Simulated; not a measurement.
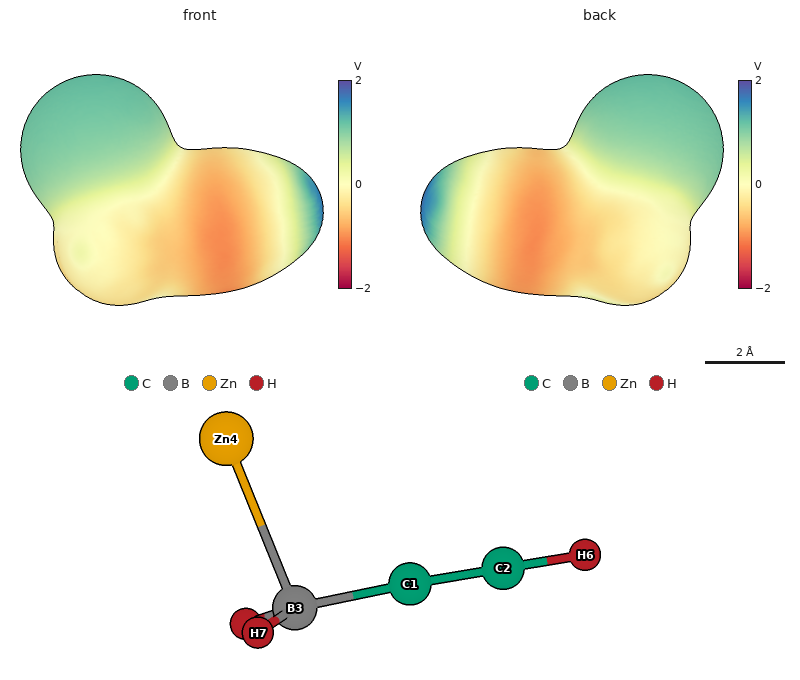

*C₂H₃BZn. The molecular electrostatic potential painted on the density surface at 0.002 e/bohr³, seen from the front and from behind; red is negative and blue positive. The bare structure is drawn below in the same view.*

Geometry: B3LYP-D3(BJ)/def2-SVP.

Theory: isolated molecule in a Gaussian basis; Kohn-Sham density functional theory, functional PBE0.

```xyz
7

C    -0.7856    1.4432   -1.9541
C    -0.3718    2.3153   -1.2054
B    -1.2512    0.3567   -2.9129
Zn   -3.4571    0.0123   -2.1421
H    -1.6465    0.6622   -4.0145
H    -0.0046    3.0821   -0.5489
H    -0.9580   -0.7966   -2.6960
```

Q: Which sites attract a positive test charge, and which a negative one?

A: A positive charge is drawn to the negative regions and a negative charge to the positive ones. The most negative region (about −1.0 V) lies over C1 and C2, the most positive (about +1.7 V) over H6.

Run time: the run behind this (7 atoms in its input) needed 11 s of wall time on 2 threads of Arm Neoverse N1. The host was shared, so the time is rough. The program was a development build.
